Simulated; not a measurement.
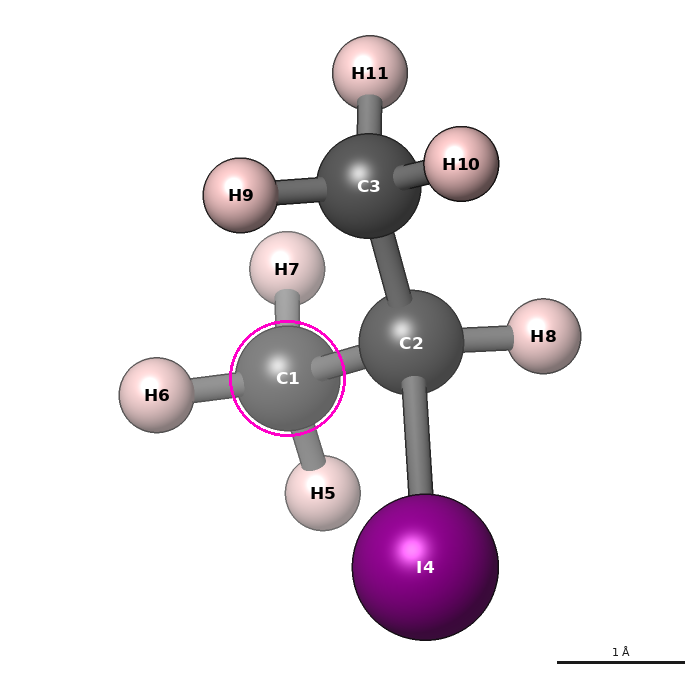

Orthographic view. Depth is shown by fading: the farther an atom, the more it takes the colour of the background. Computed geometry: PBE-D4/def2-SVP optimisation. No frequency run is at hand to confirm it as a minimum.

**Name the neighbours of the circled atom.**

The circled atom is C1; it is bonded to C2, H5, H6, H7.

**Of C2 and I4, which is nearer the viewer?**

I4; the bond to C2 points away from the viewer, so it looks shorter than its 2.22 Å.

**Which two atoms are farthest apart in space?**

H5 and H10, 4.37 Å.

**What is the shortest path along bonds from the circled atom to H9?**

C1–C2–C3–H9, 3 bonds; through space the two are 2.83 Å apart.

The run behind this (11 atoms in its input) took 4.3 s on 4 threads of Arm Neoverse V2. The host was shared, and the program was a development build.
